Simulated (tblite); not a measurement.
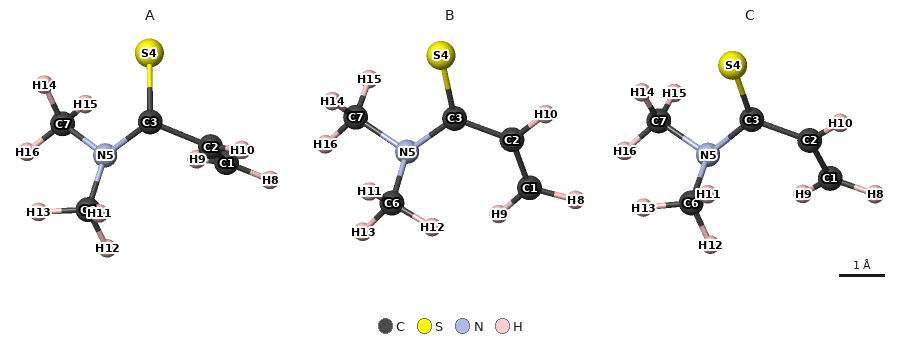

3 geometries from one relaxation of C$_{5}$H$_{9}$NS (charge −1, multiplicity 2), in shuffled order. The picture is a ball-and-stick view, seen at a tilt.

The calculation used GFN2-xTB geometry optimisation, gas phase (tblite 0.8.0). 

Q: Put them in the order of the run, from the start to the converged end.

A: A, C, B. They are steps 0, 29, 146, at +1.904 eV, +0.239 eV relative to the last. Over 146 geometry steps the energy falls by 1.904 eV. The largest moves after the best rigid fit, 1.30 Å, are those of S4 and H9. Largest moves by element: H 1.30 Å, S 1.29 Å, C 0.58 Å, N 0.38 Å. Among the contacts that change: S4–C7 2.597 → 2.973 Å, C2–C3 1.491 → 1.395 Å, C3–S4 1.780 → 1.708 Å, C1–C2 1.332 → 1.366 Å. Among the angles between lasting bonds that change: S4–C3–N5 103.8° → 120.6°, C2–C3–S4 105.9° → 121.0°, C1–C2–C3 118.5° → 127.4°. Among other motions, groups turn about N5–C6 by about 65°, N5–C7 by about 30°.

The GFN2-xTB geometry optimisation behind this (16 atoms in its input) took 0.76 s on one thread of Arm Neoverse V2, with a peak memory of 0.18 GiB. The host was shared with other jobs.
